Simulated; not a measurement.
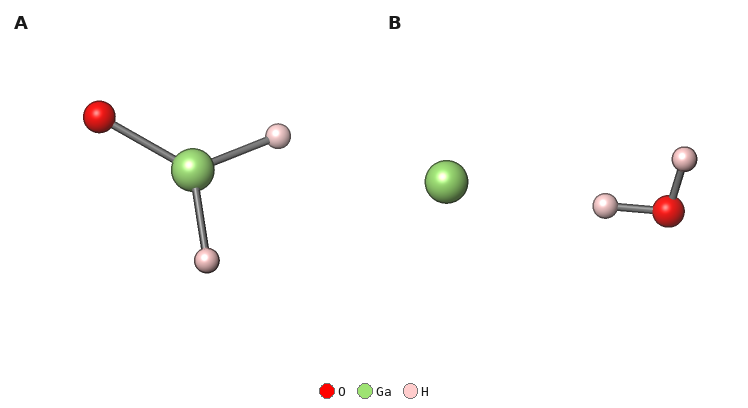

2 stationary structures of one formula. State: charge −1, singlet. Geometries: PBE-D4/def2-SVPD. Electronic energies: PBE-D4/def2-SVPD, without zero-point energy. No frequency run is at hand to confirm each as a minimum.

Rank them by energy, lowest first.

A is lowest (C2v); B lies 36.0 kcal/mol above it.

Of two timed runs behind this (inputs of 4 atoms), the shorter took 4.4 s of wall time and the longer 20 s, on 2 threads of Arm Neoverse V2. The hosts were shared, so the times are rough. The program was a development build.
